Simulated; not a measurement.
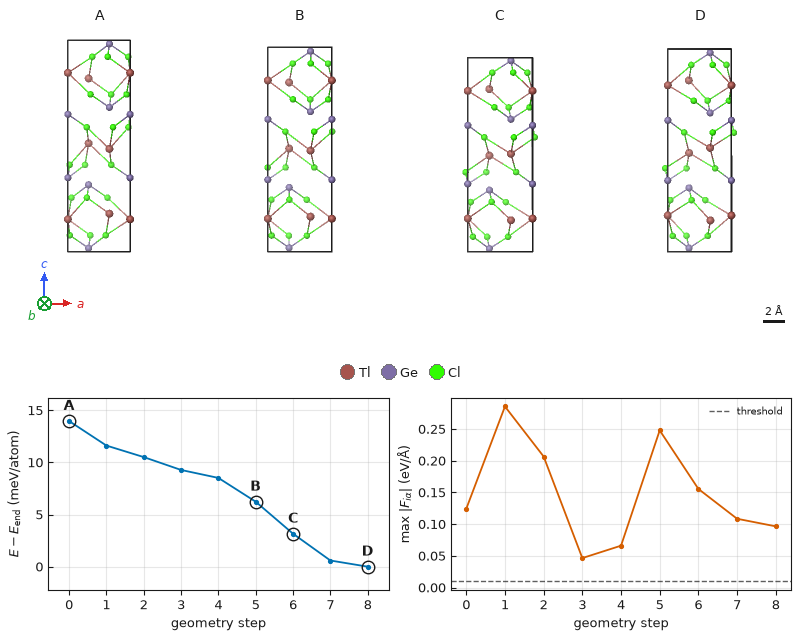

Frames of a relaxation of solid TlGeCl3 (built on the CoNiO3-2 type type), marked on the history of the run. Style: ball-and-stick. Shown: the larger cell on standard axes (3 times the calculation's cell), along the b axis.

The calculation used DFT, r2SCAN+rVV10, plane waves, PAW. Set-up: plane-wave cutoff 500 eV; k-point mesh 4 × 4 × 4; occupations fermi dirac; smearing width 0.03 eV; no spin polarisation; cell and atoms relaxed; force threshold 0.01 eV/Å; at most 120 steps.

**Describe the path.**

The run was cut off at its time limit before the relaxation converged, so the last structure is only a point on the way. The largest moves relative to the cell, 0.51 Å, are those of Tl atoms. By element the largest moves are Tl 0.51 Å, Cl 0.43 Å, Ge 0.03 Å. The volume changes by −0.6 %, with a 7.089 → 7.233 Å (+2.0 %), b 7.072 → 7.171 Å (+1.4 %), c 20.840 → 19.994 Å (−4.1 %), α 90.0° → 90.2°, γ 119.9° → 119.8°. Some distances before and after: Cl–Ge 2.419 → 2.348 Å, Cl–Tl 3.099 → 3.159 Å, Cl–Tl 3.209 → 3.214 Å. The space group stays P-1 (No. 2). Over 8 geometry steps the energy falls by 14.0 meV per atom. Largest force component: 0.12 eV/Å at the start, 0.097 eV/Å at the end. The pressure goes from 0.23 to −0.24 GPa. From step 0 to 5: Cl atoms move most (0.22 Å), volume +2.0 %, energy −7.7 meV per atom. From step 5 to 6: Cl atoms move most (0.20 Å), volume −3.2 %, energy −3.1 meV per atom. From step 6 to 8: Tl atoms move most (0.16 Å), volume +0.7 %, energy −3.2 meV per atom.

| step | E − E(0), meV/atom | largest force component, eV/Å | pressure, GPa | volume, Å³/atom |
| --- | --- | --- | --- | --- |
| 0 | 0.00 | 0.1243 | 0.23 | 30.178 |
| 1 | -2.35 | 0.2856 | -0.40 | 31.106 |
| 2 | -3.46 | 0.2067 | -0.34 | 31.122 |
| 3 | -4.69 | 0.0465 | -0.19 | 31.179 |
| 4 | -5.46 | 0.0661 | -0.06 | 31.143 |
| 5 | -7.74 | 0.2479 | 0.18 | 30.771 |
| 6 | -10.81 | 0.1556 | 0.15 | 29.795 |
| 7 | -13.38 | 0.1085 | -0.25 | 29.979 |
| 8 | -13.97 | 0.0965 | -0.24 | 29.996 |

Timing: the r2SCAN+rVV10 relaxation behind this (10 atoms in its input) was stopped at its time limit after 7.6 min of wall time on 4 threads of Arm Neoverse V1, with a peak memory of 1.9 GiB. Launch command: `dft run input.yaml --threads 4 --pin off --max-ram 4608MiB --backend cpu --events-out ev --progress --plain --runs-dir out`. The host was shared, so the time is rough. The program was a development build.
